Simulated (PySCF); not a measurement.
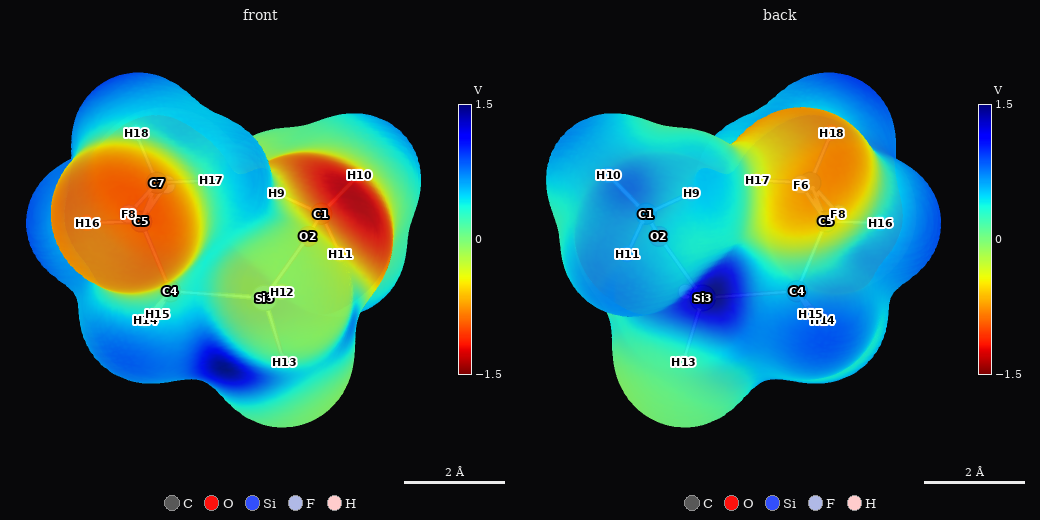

Figure 1: C4H10F2OSi. The electrostatic potential painted on the density surface at 0.002 e/bohr³, seen from the front and from behind; the colour scale runs from red (negative) to blue (positive).

Geometry: GFN2-xTB.

Theory: PBE0/pcSseg-1, SCF density, gas phase, non-relativistic in PySCF 2.14.0.

| atom | x (Å) | y (Å) | z (Å) |
| --- | --- | --- | --- |
| C | 2.4360 | 0.9171 | -0.4223 |
| O | 1.6103 | 0.3539 | 0.5571 |
| Si | 0.7986 | -1.0414 | 0.6232 |
| C | -0.6449 | -1.2175 | -0.6315 |
| C | -1.3844 | 0.0615 | -0.9887 |
| F | -0.5351 | 0.9322 | -1.6519 |
| C | -1.9325 | 0.8143 | 0.2224 |
| F | -2.8629 | 0.0397 | 0.8626 |
| H | 1.8555 | 1.1921 | -1.3044 |
| H | 2.8916 | 1.8125 | 0.0026 |
| H | 3.2220 | 0.2178 | -0.7145 |
| H | 0.3143 | -0.9361 | 1.9922 |
| H | 1.6605 | -2.2027 | 0.3761 |
| H | -1.3813 | -1.9094 | -0.2251 |
| H | -0.2865 | -1.6571 | -1.5646 |
| H | -2.2028 | -0.1426 | -1.6950 |
| H | -1.1346 | 1.0349 | 0.9364 |
| H | -2.4328 | 1.7371 | -0.0898 |

### Describe the electrostatic potential map.

The most negative region (about −1.3 V) lies over O2, the most positive (about +1.4 V) over Si3. O2 is a likely acceptor of a hydrogen bond.

### What dipole moment does the calculation give?

Its dipole moment is 1.48 D.

Timing: the PBE0/pcSseg-1 NMR shielding run behind this (18 atoms in its input) took 70 s of wall time on one thread of Arm Neoverse N1, with a peak memory of 0.85 GiB. The host was shared, so the time is rough.
